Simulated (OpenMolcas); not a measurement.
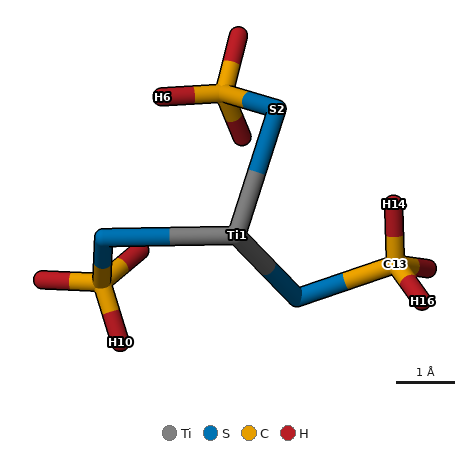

**Figure 1.** The input geometry (stick view, seen at a tilt; atoms are numbered from 1 in the order of the input). Sticks mark near contacts. Bond lengths as drawn: C–H 1.09 to 1.10 Å, C–S 1.84 Å and S–Ti 2.31 Å.

# Run report: C3H9S3Ti, single-point calculation (part 1 of 2)

System: C3H9S3Ti (Ti(SMe)3), multiplicity 2, SMILES C[S][Ti]([S]C)[S]C.
Method: NEVPT2/ANO-RCC-VDZ, DKH2 (OpenMolcas 26.06).

The geometry comes from this level: GFN2-xTB.

## Input file
```
&GATEWAY
  Coord=struct.xyz
  Basis=ANO-RCC-VDZ
  Group=NoSym
  RICD

&SEWARD

&RASSCF
  FileOrb=$CurrDir/step2.RasOrb
  Spin=2
  Nactel=1 0 0
  Inactive=48
  Ras2=5
  OrbListing=Nothing
  OrbAppear=Compact

&CASPT2
  SC-NEVPT2
```

## File struct.xyz
```
16

Ti     0.245690     0.801550     1.202100
S      2.285380    -0.159250     0.707620
C      1.832660    -0.199100    -1.076790
H      0.866780    -0.714940    -1.191370
H      2.613560    -0.747640    -1.597690
H      1.784920     0.831500    -1.447760
S      0.005930     2.720600    -0.060550
C     -1.380610     2.041320    -1.057180
H     -1.555980     2.729890    -1.879880
H     -2.274500     1.970910    -0.433300
H     -1.103110     1.052750    -1.444610
S     -1.377720    -0.797400     0.820300
C     -0.591870    -2.179920     1.739240
H      0.490670    -2.149220     1.581600
H     -1.002740    -3.104920     1.340350
H     -0.839060    -2.096120     2.797950
```

Run on 1 thread of Arm Neoverse V2, 24 GiB of memory available, shared host.

Launch command:
```bash
export MOLCAS_MEM=1860
pymolcas step8.inp > step8.log
```

## What the program printed
```
--- Start Module: gateway ---

                                              &GATEWAY

                       available to each process: 1.9 GB of memory, 1 thread

++    Symmetry information:
      ---------------------

                    Character Table for C1

                             E
                    a        1  x, y, xy, Rz, z, xz, Ry, yz, Rx, I
--

++    Basis set information:
      ----------------------

      Basis set label: TI.ANO-RCC...5S4P2D.

      Electronic valence basis set:
      ------------------
      Associated Effective Charge  22.000000 au
      Associated Actual Charge     22.000000 au
      Nuclear Model: Point charge

      Shell  nPrim  nBasis  Cartesian Spherical Contaminant
         s      21       5        X
         p      15       4        X
         d      10       2                 X

      Basis set label: S.ANO-RCC...4S3P.

      Electronic valence basis set:
      ------------------
      Associated Effective Charge  16.000000 au
      Associated Actual Charge     16.000000 au
      Nuclear Model: Point charge

      Shell  nPrim  nBasis  Cartesian Spherical Contaminant
         s      17       4        X
         p      12       3        X

      Basis set label: C.ANO-RCC...3S2P.

      Electronic valence basis set:
      ------------------
      Associated Effective Charge   6.000000 au
      Associated Actual Charge      6.000000 au
      Nuclear Model: Point charge

      Shell  nPrim  nBasis  Cartesian Spherical Contaminant
         s      14       3        X
         p       9       2        X

      Basis set label: H.ANO-RCC...2S.

      Electronic valence basis set:
      ------------------
      Associated Effective Charge   1.000000 au
      Associated Actual Charge      1.000000 au
      Nuclear Model: Point charge

      Shell  nPrim  nBasis  Cartesian Spherical Contaminant
         s       8       2        X

      Basis set label: S.ANO-RCC...4S3P.

      Electronic valence basis set:
      ------------------
      Associated Effective Charge  16.000000 au
      Associated Actual Charge     16.000000 au
      Nuclear Model: Point charge

      Shell  nPrim  nBasis  Cartesian Spherical Contaminant
         s      17       4        X
         p      12       3        X

      Basis set label: C.ANO-RCC...3S2P.

      Electronic valence basis set:
      ------------------
      Associated Effective Charge   6.000000 au
      Associated Actual Charge      6.000000 au
      Nuclear Model: Point charge

      Shell  nPrim  nBasis  Cartesian Spherical Contaminant
         s      14       3        X
         p       9       2        X

      Basis set label: H.ANO-RCC...2S.

      Electronic valence basis set:
      ------------------
      Associated Effective Charge   1.000000 au
      Associated Actual Charge      1.000000 au
      Nuclear Model: Point charge

      Shell  nPrim  nBasis  Cartesian Spherical Contaminant
         s       8       2        X

      Basis set label: S.ANO-RCC...4S3P.

      Electronic valence basis set:
      ------------------
      Associated Effective Charge  16.000000 au
      Associated Actual Charge     16.000000 au
      Nuclear Model: Point charge

      Shell  nPrim  nBasis  Cartesian Spherical Contaminant
         s      17       4        X
         p      12       3        X

      Basis set label: C.ANO-RCC...3S2P.

      Electronic valence basis set:
      ------------------
      Associated Effective Charge   6.000000 au
      Associated Actual Charge      6.000000 au
      Nuclear Model: Point charge

      Shell  nPrim  nBasis  Cartesian Spherical Contaminant
         s      14       3        X
         p       9       2        X

      Basis set label: H.ANO-RCC...2S.

      Electronic valence basis set:
      ------------------
      Associated Effective Charge   1.000000 au
      Associated Actual Charge      1.000000 au
      Nuclear Model: Point charge

      Shell  nPrim  nBasis  Cartesian Spherical Contaminant
         s       8       2        X
--

++    Molecular structure info:
      -------------------------

                    ************************************************
                    **** Cartesian Coordinates / bohr, angstrom ****
                    ************************************************

     Center  Label                x              y              z                     x              y              z
        1      TI1              0.464287       1.514710       2.271640              0.245690       0.801550       1.202100
        2      S2               4.318742      -0.300939       1.337208              2.285380      -0.159250       0.707620
        3      C3               3.463225      -0.376244      -2.034838              1.832660      -0.199100      -1.076790
        4      H4               1.637977      -1.351041      -2.251363              0.866780      -0.714940      -1.191370
        5      H5               4.938913      -1.412835      -3.019197              2.613560      -0.747640      -1.597690
        6      H6               3.373010       1.571307      -2.735870              1.784920       0.831500      -1.447760
        7      S7               0.011206       5.141189      -0.114423              0.005930       2.720600      -0.060550
        8      C8              -2.608975       3.857536      -1.997781             -1.380610       2.041320      -1.057180
        9      H9              -2.940376       5.158744      -3.552458             -1.555980       2.729890      -1.879880
       10      H10             -4.298182       3.724480      -0.818818             -2.274500       1.970910      -0.433300
       11      H11             -2.084576       1.989409      -2.729917             -1.103110       1.052750      -1.444610
       12      S12             -2.603513      -1.506868       1.550142             -1.377720      -0.797400       0.820300
       13      C13             -1.118472      -4.119452       3.286687             -0.591870      -2.179920       1.739240
       14      H14              0.927232      -4.061437       2.988791              0.490670      -2.149220       1.581600
       15      H15             -1.894904      -5.867448       2.532894             -1.002740      -3.104920       1.340350
       16      H16             -1.585594      -3.961093       5.287359             -0.839060      -2.096120       2.797950

                    *************************************************
                    **** InterNuclear Distances / bohr, angstrom ****
                    *************************************************

     Atom centers         bohr        angstrom
    9 H9        8 C8      2.054262        1.087069
    5 H5        3 C3      2.054540        1.087216
   15 H15      13 C13     2.055856        1.087912
   16 H16      13 C13     2.060575        1.090409
   10 H10       8 C8      2.064238        1.092348
   14 H14      13 C13     2.068094        1.094388
    6 H6        3 C3      2.071845        1.096373
   11 H11       8 C8      2.073865        1.097442
    4 H4        3 C3      2.080539        1.100974
   16 H16      15 H15     3.364066        1.780187
   10 H10       9 H9      3.372468        1.784633
   15 H15      14 H14     3.381415        1.789368
    6 H6        5 H5      3.381927        1.789639
   11 H11       9 H9      3.384325        1.790908
    5 H5        4 H4      3.389626        1.793713
   11 H11      10 H10     3.400415        1.799422
   16 H16      14 H14     3.407019        1.802917
    6 H6        4 H4      3.432959        1.816643
   13 C13      12 S12     3.470811        1.836674
    8 C8        7 S7      3.472773        1.837712
    3 C3        2 S2      3.479695        1.841375
    2 S2        1 TI1     4.361946        2.308242
    7 S7        1 TI1     4.364622        2.309659
   12 S12       1 TI1     4.365992        2.310384
   15 H15      12 S12     4.525770        2.394934
    9 H9        7 S7      4.531251        2.397835
    5 H5        2 S2      4.538632        2.401741
    6 H6        2 S2      4.581449        2.424399
   16 H16      12 S12     4.585430        2.426505
   14 H14      12 S12     4.589303        2.428554
   10 H10       7 S7      4.590650        2.429267
   11 H11       7 S7      4.600742        2.434608
    4 H4        2 S2      4.600767        2.434621
   11 H11       4 H4      5.024442        2.658820
   14 H14       2 S2      5.326483        2.818653
   11 H11       6 H6      5.473581        2.896494
    4 H4        1 TI1     5.481572        2.900723
   12 S12      11 H11     5.550870        2.937394
    7 S7        6 H6      5.560374        2.942423
    3 C3        1 TI1     5.578091        2.951798
   11 H11       1 TI1     5.633615        2.981180
   14 H14       1 TI1     5.641103        2.985143
--

            Nuclear Potential Energy            736.34587723 au

--- Stop Module: gateway /rc=_RC_ALL_IS_WELL_ ---
--- Module gateway spent 2 seconds ---

--- Start Module: seward ---

                                              &SEWARD

                       available to each process: 1.9 GB of memory, 1 thread

               SEWARD will generate:
                  Multipole Moment integrals up to order  2
                  Kinetic Energy integrals
                  Nuclear Attraction integrals (point charge)
                  One-Electron Hamiltonian integrals
                  Velocity integrals
                  Relativistic Douglas-Kroll-Hess integrals:
                    - Parametrization         : EXP
                    - DKH order of Hamiltonian: 2
                    - DKH order of Properties : 0
                         - multipole moment operators
                         - electric potential operators
                         - contact operators
                  Orbital angular momentum around (  0.3829   0.8855   0.9754 )
                  Velocity quadrupole around (  0.3829   0.8855   0.9754 )
                  Atomic mean-field integrals
                  RI decomposed two-electron repulsion integrals stored Cholesky style
                   - acCD auxiliary basis
                   - CD Threshold:   1.00E-04

                   Integrals are discarded if absolute value <: 1.00E-14
                   Integral cutoff threshold is set to       <: 1.00E-16

            Nuclear Potential Energy            736.34587723 au

      Basis set specifications :
      Symmetry species         a
      Basis functions          111

--- Stop Module: seward /rc=_RC_ALL_IS_WELL_ ---
--- Module seward spent 3 seconds ---

--- Start Module: rasscf ---

                                              &RASSCF

                       available to each process: 1.9 GB of memory, 1 thread

      Header of the ONEINT file:
      --------------------------

      OrdInt status: non-squared

      Cartesian coordinates in angstrom:
      -----------------------------------------------------
      No.  Label        X            Y            Z
      -----------------------------------------------------
       1   TI1        0.24569000   0.80155000   1.20210000
       2   S2         2.28538000  -0.15925000   0.70762000
       3   C3         1.83266000  -0.19910000  -1.07679000
       4   H4         0.86678000  -0.71494000  -1.19137000
       5   H5         2.61356000  -0.74764000  -1.59769000
       6   H6         1.78492000   0.83150000  -1.44776000
       7   S7         0.00593000   2.72060000  -0.06055000
       8   C8        -1.38061000   2.04132000  -1.05718000
       9   H9        -1.55598000   2.72989000  -1.87988000
      10   H10       -2.27450000   1.97091000  -0.43330000
      11   H11       -1.10311000   1.05275000  -1.44461000
      12   S12       -1.37772000  -0.79740000   0.82030000
      13   C13       -0.59187000  -2.17992000   1.73924000
      14   H14        0.49067000  -2.14922000   1.58160000
      15   H15       -1.00274000  -3.10492000   1.34035000
      16   H16       -0.83906000  -2.09612000   2.79795000
      -----------------------------------------------------
      Nuclear repulsion energy =  736.34587723

++    Wave function specifications:
      -----------------------------

      Number of closed shell electrons          96
      Number of electrons in active shells       1
      Max number of holes in RAS1 space          0
      Max nr of electrons in RAS3 space          0
      Number of inactive orbitals               48
      Number of active orbitals                  5
      Number of secondary orbitals              58
      Spin quantum number                      0.5
      State symmetry                             1
--

++    Orbital specifications:
      -----------------------

      Symmetry species                           1
                                                 a
      Frozen orbitals                            0
      Inactive orbitals                         48
      Active orbitals                            5
      RAS1 orbitals                              0
      RAS2 orbitals                              5
      RAS3 orbitals                              0
      Secondary orbitals                        58
      Deleted orbitals                           0
      Number of basis functions                111
--

++    CI expansion specifications:
      ----------------------------

      Number of CSFs                             5
      Number of determinants                     5
      Number of root(s) required                 1
      Root chosen for geometry opt.              1
      CI root used                               1

      highest root included in the CI            1
      max. size of the explicit Hamiltonian      5
--

++    Optimization specifications:
      ----------------------------

      RASSCF algorithm: LK RI/DF
      Maximum number of macro iterations       200
      Maximum number of SX iterations          100
      Threshold for RASSCF energy            1.000E-08
      Threshold for max MO rotation          1.000E-01
      Threshold for max BLB element          1.000E-04
      Level shift parameter                  5.000E-01
      Make Quasi-Newton update
--

      The MO-coefficients are taken from the file:
      step2.RasOrb
      Title: RASSCF average (pseudo-natural) orbitals

      Total molecular charge    0.00
```

Cost: the OpenMolcas run behind this (16 atoms in its input) needed 14 s (wall time) on one thread of Arm Neoverse V2. The machine was shared with other jobs, which can slow a run.
